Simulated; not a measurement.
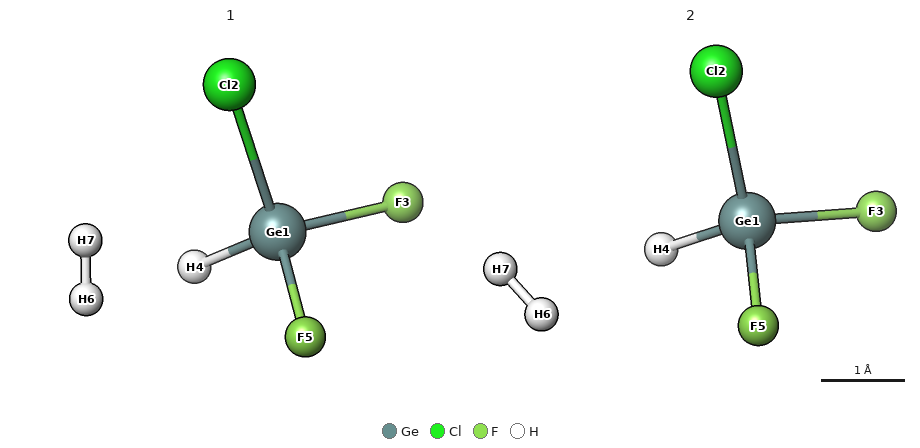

Two geometries of GeH3ClF2, drawn at one scale. One is the start of a relaxation, the other its converged end. A ball-and-stick model, seen at a tilt.

All numbers below come from an electronic-structure code, RKS PBE0-D4/def2-SVP. Settings: no spin polarisation; force threshold 0.03 eV/Å; at most 50 steps.

Q: Which one is relaxed?

A: Structure 2 is the relaxed one. The run was meant to prepare an end point of a later path (reaction) calculation, from a guessed geometry; whether the relaxed structure still is that end point isn't judged here. The largest move after the best rigid fit is that of H7, 0.65 Å. Largest moves by element: H 0.65 Å, Cl 0.40 Å, F 0.20 Å, Ge 0.19 Å. Some distances before and after: Ge1–Cl2 2.187 → 2.120 Å, H6–H7 0.718 → 0.761 Å. The energy falls by 14.6 kJ/mol in 15 geometry steps. The largest force component goes from 1.5 to 0.0099 eV/Å. The forces were under the threshold at step 4 (counted from 0), but the run went on from there.

Limits of the set-up: the start holds two separate molecules, 2.6 Å apart at their closest, whose relative position is a soft coordinate.

The PBE0-D4/def2-SVP relaxation behind this (7 atoms in its input) took 36 s of wall time on 2 threads of Arm Neoverse V1, with a peak memory of 0.2 GiB. Command: `dft run input.yaml --threads 2 --pin off --max-ram 3072MiB --backend cpu --events-out ev --progress --plain --runs-dir out`. The host was shared, so the time is rough. The program was a development build.
